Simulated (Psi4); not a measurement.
# KNH2: single-point calculation

The run: single-point calculation of KNH2, SMILES [NH2][K]. Method and program: BOP/6-31+G**, RKS, dispersion D3(BJ), ZORA (Psi4 1.11).

The geometry comes from this level: PBE0-D4/def2-TZVP.

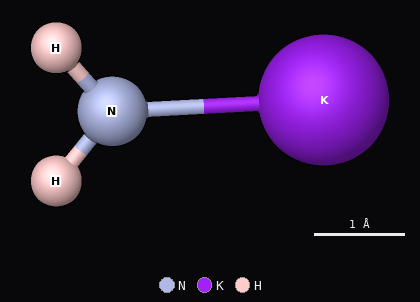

Fig. 1: The structure as given in the input (ball-and-stick view, seen at a tilt). Sticks mark near contacts.

Input file (h2kn.in)
```
memory 1.6 GB

molecule mol {
  0 1
  N
  K 1 2.387063
  H 1 1.017781 2 128.42798
  H 1 1.01785 3 103.13335 2 179.98887
}

set scf_type df
set screening schwarz
set guess sapgau
set maxiter 100
set relativistic zora

energy("bop-d3(bj)/6-31+G**")
```

Run on 1 thread of Intel Xeon @ 2.50GHz (Skylake/Cascade Lake), 16 GiB of memory available, shared host.

Launch command:
```bash
psi4 -i h2kn.in -o h2kn.out -n 1
```

What the program printed
```
Psi4 1.11 release

Relativistic analytic gradients are not implemented yet, re-routing to finite differences.

   => Loading Basis Set <=

    Name: 6-31+G**
    Role: ORBITAL
    Keyword: BASIS

   => BOP-D3(BJ): Empirical Dispersion <=

        s6 =       1.000000
        s8 =       3.295000
        a1 =       0.487000
        a2 =       3.504300

         ---------------------------------------------------------
                                   SCF
                              RKS Reference
                        1 Threads,   1525 MiB Core
         ---------------------------------------------------------

  ==> Geometry <==

    Molecular point group: c1
    Full point group: C1

    Geometry (in Angstrom), charge = 0, multiplicity = 1:

       Center              X                  Y                   Z               Mass
    ------------   -----------------  -----------------  -----------------  -----------------
         N            0.000003529449    -0.000001173190    -1.668415972042    14.003074004430
         K            0.000003529449    -0.000001173190     0.718647027958    38.963706486400
         H            0.000003529449     0.797318315588    -2.300997821905     1.007825032230
         H           -0.000189021493    -0.797256657977    -2.301189452365     1.007825032230

  Running in c1 symmetry.

  Rotational constants: A =     13.15684  B =      0.24160  C =      0.23724 [cm^-1]
  Rotational constants: A = 394432.01153  B =   7242.98126  C =   7112.37622 [MHz]
  Nuclear repulsion =   43.533298357389974

  Charge       = 0
  Multiplicity = 1
  Electrons    = 28
  Nalpha       = 14
  Nbeta        = 14

  ==> Algorithm <==

  SCF Algorithm Type is DF.
  DIIS enabled.
  MOM disabled.
  Fractional occupation disabled.
  Guess Type is SAPGAU.
  Energy threshold   = 1.00e-06
  Density threshold  = 1.00e-06
  Integral threshold = 1.00e-12

  ==> Primary Basis <==

  Basis Set: 6-31+G**
    Blend: 6-31+G**
    Number of shells: 26
    Number of basis functions: 56
    Number of Cartesian functions: 56
    Spherical Harmonics?: false
    Max angular momentum: 2

  ==> DFT Potential <==

   => LibXC <=

    Version 7.1.2

   => Composite Functional: BOP-D3BJ2B <=

    BOP GGA Exchange-Correlation Functional

    Deriv               =              1
    GGA                 =           TRUE
    Meta                =          FALSE

    Exchange Hybrid     =          FALSE
    MP2 Hybrid          =          FALSE

   => Exchange Functionals <=

    1.0000     XC_GGA_X_B88

   => Correlation Functionals <=

    1.0000   XC_GGA_C_OP_B88

   => LibXC Density Thresholds  <==

    XC_GGA_C_OP_B88:  1.00E-14
    XC_GGA_X_B88:  1.00E-15

   => Molecular Quadrature <=

    Radial Scheme          =       TREUTLER
    Pruning Scheme         =           NONE
    Nuclear Scheme         =       TREUTLER

    Blocking Scheme        =         OCTREE
    BS radius alpha        =              1
    Pruning alpha          =              1
    Radial Points          =             75
    Spherical Points       =            302
    Total Points           =          88588
    Total Blocks           =            757
    Max Points             =            255
    Max Functions          =             56
    Weights Tolerance      =       1.00E-15

   => Loading Basis Set <=

    Name: (6-31+G** AUX)
    Role: JKFIT
    Keyword: DF_BASIS_SCF

   => Loading Basis Set <=

    Name: SAP_HELFEM_LARGE
    Role: ORBITAL
    Keyword: SAPGAU_BASIS

  ==> Integral Setup <==

  DFHelper Memory: AOs need 0.010 GiB; user supplied 0.993 GiB.
  SCF_SUBTYPE=INCORE selected. In-core MEM_DF algorithm will be used.
  Using in-core AOs.

  ==> MemDFJK: Density-Fitted J/K Matrices <==

    J tasked:                   Yes
    K tasked:                    No
    wK tasked:                   No
    Memory [MiB]:              1016
    Algorithm:                 Core
    Schwarz Cutoff:           1E-12
    Mask sparsity (%):       1.0842
    Fitting Condition:        1E-10

   => Auxiliary Basis Set <=

  Basis Set: (6-31+G** AUX)
    Blend: DEF2-UNIVERSAL-JKFIT + HEAVY-AUG-CC-PVDZ-JKFIT
    Number of shells: 90
    Number of basis functions: 354
    Number of Cartesian functions: 354
    Spherical Harmonics?: false
    Max angular momentum: 4

  Cached 100.0% of DFT collocation blocks in 0.124 [GiB].

 OEINTS: Using relativistic (ZORA) kinetic integrals.

        ____  ____  ___  ___
       /_  / / __ \/ _ \/ _ |
        / /_/ /_/ / , _/ __ |
       /___/\____/_/|_/_/ |_|
      ========================

  ==> ZORA Details <==
    Total number of grid points: 1017550
    Total number of batches: 7378
    Using 1 thread(s)

  Minimum eigenvalue in the overlap matrix is 1.0276226799E-02.
  Reciprocal condition number of the overlap matrix is 1.6308697488E-03.
    Using symmetric orthogonalization.

  ==> Pre-Iterations <==

   -------------------------------------------------------
    Irrep   Nso     Nmo     Nalpha   Nbeta   Ndocc  Nsocc
   -------------------------------------------------------
     A         56      56      14      14      14       0
   -------------------------------------------------------
    Total      56      56      14      14      14       0
   -------------------------------------------------------

  ==> Iterations <==

                           Total Energy        Delta E     RMS |[F,P]|

   @DF-RKS iter   1:  -658.80950432184488   -6.58810e+02   1.66824e-02 ADIIS/DIIS
   @DF-RKS iter   2:  -653.88993584497712    4.91957e+00   3.29788e-02 ADIIS/DIIS
   @DF-RKS iter   3:  -659.22863913763103   -5.33870e+00   2.84710e-03 ADIIS/DIIS
   @DF-RKS iter   4:  -659.25402282978337   -2.53837e-02   1.36883e-03 ADIIS/DIIS
   @DF-RKS iter   5:  -659.25786291448594   -3.84008e-03   2.05732e-04 ADIIS/DIIS
   @DF-RKS iter   6:  -659.25794692679415   -8.40123e-05   5.04096e-05 DIIS
   @DF-RKS iter   7:  -659.25795096772845   -4.04093e-06   1.26482e-05 DIIS
   @DF-RKS iter   8:  -659.25795125731224   -2.89584e-07   5.20021e-07 DIIS
  Energy and wave function converged.

  ==> Post-Iterations <==

   Electrons on quadrature grid:
      Ntotal   =   27.9999752853 ; deviation = -2.471e-05

    Orbital Energies [Eh]
    ---------------------

    Doubly Occupied:

       1A   -130.164361     2A    -13.896403     3A    -13.004131
       4A    -10.327976     5A    -10.327692     6A    -10.326642
       7A     -1.275090     8A     -0.672045     9A     -0.670108
      10A     -0.666230    11A     -0.603984    12A     -0.285276
      13A     -0.158792    14A     -0.079719

    Virtual:

      15A     -0.051038    16A     -0.004144    17A     -0.003073
      18A     -0.002092    19A      0.004966    20A      0.015790
      21A      0.016444    22A      0.023634    23A      0.058691
      24A      0.079609    25A      0.080057    26A      0.093789
      27A      0.133488    28A      0.140543    29A      0.172230
      30A      0.226183    31A      0.247660    32A      0.251501
      33A      0.276853    34A      0.295702    35A      0.310800
      36A      0.363481    37A      0.371849    38A      0.384503
      39A      0.926173    40A      0.953514    41A      0.967741
      42A      0.996177    43A      1.101065    44A      1.276146
      45A      1.555820    46A      1.612694    47A      1.677950
      48A      2.164523    49A      2.268959    50A      2.393290
      51A      2.600738    52A      2.630299    53A      2.948380
      54A      3.301992    55A      3.469690    56A      4.005117

    Final Occupation by Irrep:
              A
    DOCC [    14 ]
    NA   [    14 ]
    NB   [    14 ]

  @DF-RKS Final Energy:  -659.25795125731224

   => Energetics <=

    Nuclear Repulsion Energy =             43.5332983573899739
    One-Electron Energy =                -991.3751457451714941
    Two-Electron Energy =                 329.7095604721232576
    DFT Exchange-Correlation Energy =     -41.1202120945571679
    Empirical Dispersion Energy =          -0.0054522470968845
    VV10 Nonlocal Energy =                  0.0000000000000000
    Total Energy =                       -659.2579512573122429

Computation Completed

Properties will be evaluated at   0.000000,   0.000000,   0.000000 [a0]

Properties computed using the SCF density matrix

 Multipole Moments:

 ------------------------------------------------------------------------------------
     Multipole            Electronic (a.u.)      Nuclear  (a.u.)        Total (a.u.)
 ------------------------------------------------------------------------------------

 L = 1.  Multiply by 2.5417464519 to convert [e a0] to [Debye]
 Dipole X            :          0.0001691           -0.0001771           -0.0000080
 Dipole Y            :          0.0000191            0.0000589            0.0000780
 Dipole Z            :          8.0010844           -4.9639431            3.0371413
 Magnitude           :                                                    3.0371413

 ------------------------------------------------------------------------------------

	total time  =         11 seconds =       0.18 minutes

    Psi4 run time: 0:00:12.00
```

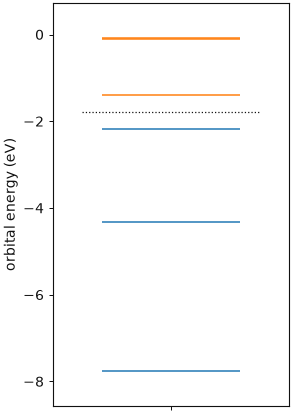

Fig. 2: Orbital energies near the frontier; the dotted line parts filled from empty levels, and levels within 0.02 eV of each other stand side by side. Highest filled −2.17 eV, lowest empty −1.39 eV, 0.78 eV apart.

Results in brief

| quantity | value |
| --- | --- |
| outcome | converged |
| total energy | −659.257951 hartree |
| dispersion energy | −0.005452 hartree |
| basis functions | 56 |
| HOMO | −2.17 eV |
| LUMO | −1.39 eV |
| dipole moment | 7.72 D |
| wall time | 14 s |
| peak memory | 0.51 GiB |

Remarks

Settings chosen away from the usual ones: screening set to schwarz; guess set to sapgau.
